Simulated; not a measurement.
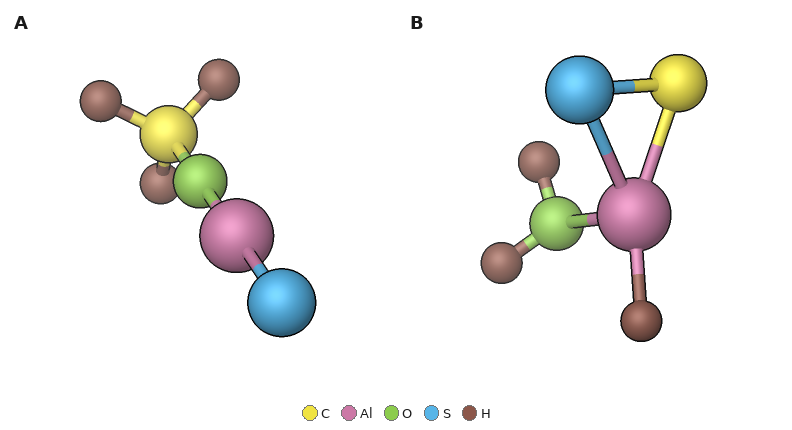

2 stationary structures of one formula. Geometries: PBE0-D4/def2-TZVP. Electronic energies: r2SCAN-D4/def2-TZVPP, without zero-point energy. No frequency run is at hand to confirm each as a minimum. Each is one conformer, not always the lowest.

Which is lowest in energy, and by how much?

Answer. A is lowest; B lies 90.9 kcal/mol above it (C1).

Time and hardware: of two timed runs behind this (r2SCAN-D4/def2-TZVPP), the shorter needed 3.4 s of wall time and the longer 4 s, on 2 threads of Arm Neoverse V2. Shared hosts; development build.
